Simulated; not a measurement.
# How long are the bonds of InSb₀.₆₂₅As₀.₃₇₅?

A zinc-blende alloy, InSb₀.₆₂₅As₀.₃₇₅, in a cell of 64 atoms, relaxed to a mean lattice constant of 6.470 Å. Computed with PBE (a plane-wave cutoff of 420 eV and 2 × 2 × 2 k-points). The mixed sites were filled at random, and cell and atoms were relaxed.

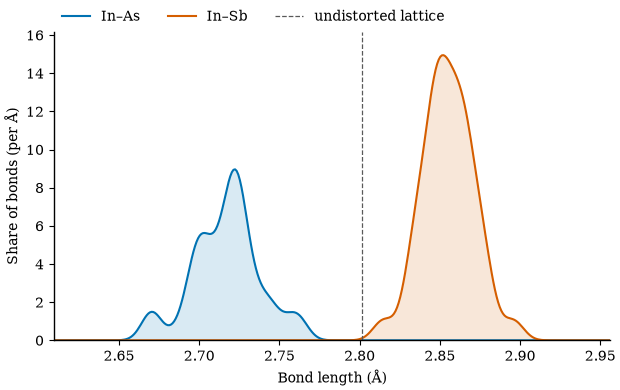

In–As bonds average 2.717 Å and In–Sb bonds 2.855 Å. On the undistorted lattice of this size all of them would measure 2.801 Å (dashed). Diffraction measures that mean lattice, while each kind of bond stays nearer to its own length. The curves are smoothed by 0.006 Å.

Run time: 17 s on 1 × NVIDIA H100 80GB HBM3 with 9 threads of AMD EPYC 7R13 (Zen 3), shared host (cell relaxation, PBE, In8Sb5As3, 64 atoms, k-mesh 2×2×2, cutoff 420 eV).
